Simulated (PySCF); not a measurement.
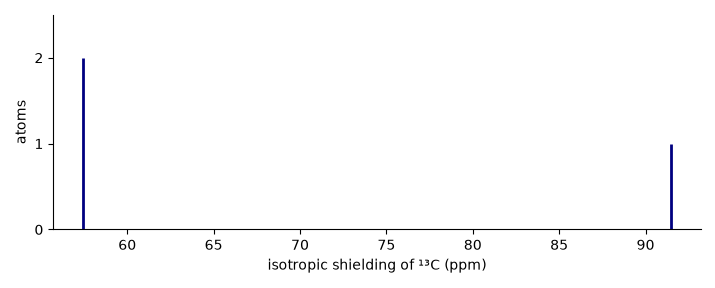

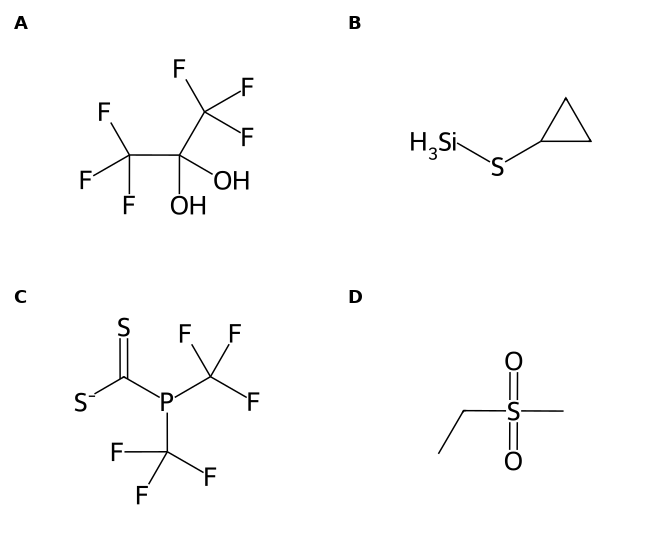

The sticks are computed shieldings of one of the molecules, for one fixed geometry (GFN2-xTB) with near-equal lines merged to their mean. Low shielding means a high chemical shift. Method: GIAO PBE0/pcSseg-1 NMR shielding, non-relativistic, gas phase (PySCF 2.14.0).

### Which molecule gives this pattern?

A, `OC(O)(C(F)(F)F)C(F)(F)F`. Its 3 C atoms give lines at 57.4 (2 atoms), 91.5 ppm.

Cost: 4 timed runs behind this (PBE0/pcSseg-1 NMR shielding; inputs of 12 to 14 atoms) took 10 to 49 s of wall time each, on one thread of Arm Neoverse V1 (where recorded). Some hosts were shared with other jobs.
